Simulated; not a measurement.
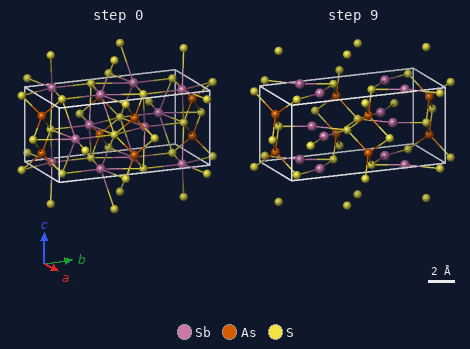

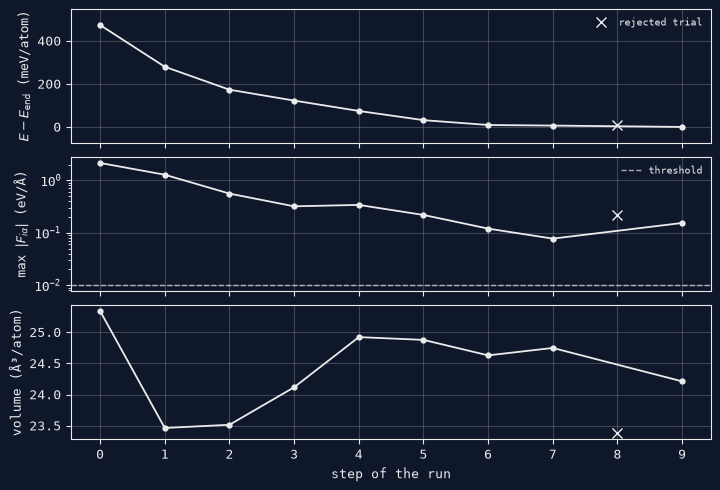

First and last geometry of a relaxation of solid Sb2AsS2 (built on the K2SiP2-72 type type), with the history of the run. Style: ball-and-stick. Shown: the conventional cell (2 times the calculation's cell), slightly off an axis. Lengths and directions refer to the drawn axes.

Computed with DFT, PBEsol, plane waves, PAW. Set-up: plane-wave cutoff 420 eV; k-point mesh 6 × 6 × 6; occupations fermi dirac; smearing width 0.03 eV; no spin polarisation; cell and atoms relaxed; force threshold 0.01 eV/Å; at most 120 steps.

### What do the curves and the structures tell?

The run was cut off at its time limit before the relaxation converged, so the last structure is only a point on the way. The largest moves relative to the cell, 1.20 Å, are those of Sb atoms. By element the largest moves are Sb 1.20 Å, S 0.78 Å. As stays in place. The volume changes by −4.4 %, with a 6.711 → 6.185 Å (−7.8 %), b 12.685 → 12.952 Å (+2.1 %), c 5.953 → 6.044 Å (+1.5 %). Near-neighbour distances that change, for instance: S–Sb 3.431 → 4.577 Å, S–Sb 3.286 → 4.137 Å, S–Sb 3.272 → 2.582 Å, S–Sb 3.398 → 2.925 Å. Bond angles that change, for instance: S–As–S 120.4° → 92.1°, S–As–S 113.3° → 132.3°, S–As–S 95.6° → 106.9°. The space group stays Ibam (No. 72). After 8 accepted moves (9 points after the start) the energy has fallen by 474 meV per atom. Largest force component: 2.1 eV/Å at the start, 0.15 eV/Å at the end. The pressure goes from 3.08 to −0.22 GPa. The line search rejected the trial step at point 8 of the run.

```csv
step,"E − E(0), meV/atom","largest force component, eV/Å","pressure, GPa","volume, Å³/atom",note
0,0.00,2.1407,3.08,25.339,
1,-193.89,1.2782,3.18,23.463,
2,-300.43,0.5585,1.76,23.514,
3,-350.99,0.3193,0.96,24.116,
4,-399.19,0.3397,-0.36,24.921,
5,-441.92,0.2187,-0.32,24.876,
6,-464.42,0.1200,0.20,24.628,
7,-467.18,0.0774,-0.58,24.747,
8,-462.46,0.2144,2.07,23.377,rejected
9,-473.51,0.1538,-0.22,24.211,
```

The PBEsol relaxation behind this (10 atoms in its input) was stopped at its time limit after 5.9 min of wall time on 4 threads of Intel Xeon at 2.5 GHz (Skylake/Cascade Lake), with a peak memory of 1.2 GiB. Launch command: `dft run input.yaml --threads 4 --pin off --max-ram 4608MiB --backend cpu --events-out ev --progress --plain --runs-dir out`. The host was shared, so the time is rough. The program was a development build.
